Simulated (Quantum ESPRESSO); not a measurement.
# Band structure of P

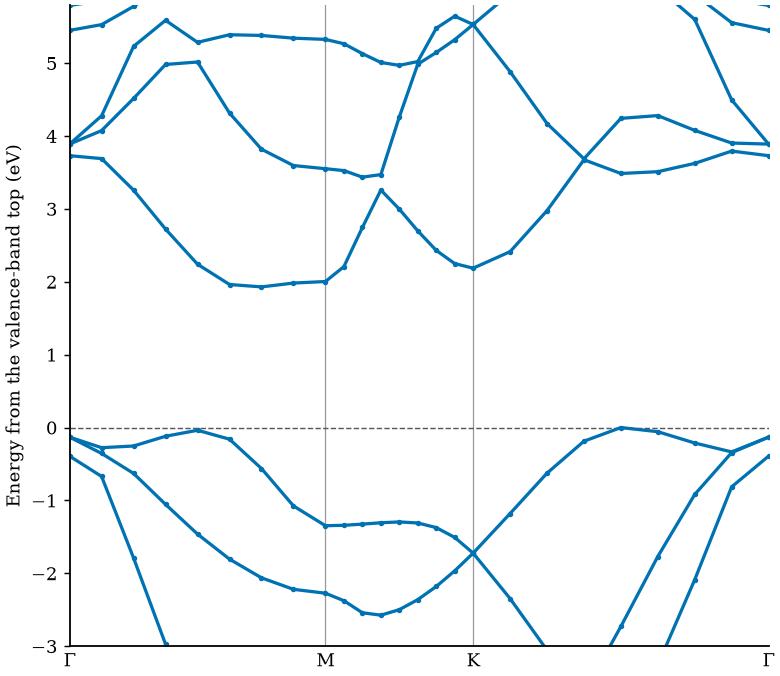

A single layer of P with a hexagonal cell, 1.2 Å from its lowest to its highest nuclei; a = 3.283 Å in the plane. These bands were taken from a PBE calculation by Quantum ESPRESSO (a plane-wave cutoff of 490 eV). Dots are the computed points. Zero is the top of the valence band.

On the lines shown, the highest filled state is between Γ and K (about 50 % of the way from Γ), the lowest empty one between M and Γ (about 25 % of the way from M). That makes an indirect gap of 1.93 eV. Vertical transitions start at 2.12 eV, between M and Γ (about 38 % of the way from M). PBE as a rule gives too small a gap, so the measured one is probably larger.

```
point  highest filled (eV)  lowest empty (eV)  difference (eV)
    Γ                −0.13               3.73             3.86
    M                −1.35               2.00             3.35
    K                −1.72               2.19             3.91
```

Wall times in the study that this comes from, which may hold more runs than are used here (Quantum ESPRESSO's pw.x, PBE, P, 2 atoms, cutoff 36 Ry), all on 4 MPI ranks of Arm Neoverse V2, shared host:

| run | k-mesh | wall time |
| --- | --- | --- |
| SCF | 12×12×1 | 2.9 s |
| bands at fixed density | – | 2 s |

Each time is that of one step. Some steps read the files of earlier runs, which need not all be listed here.

[This study's Quantum ESPRESSO runs used version 7.5.]
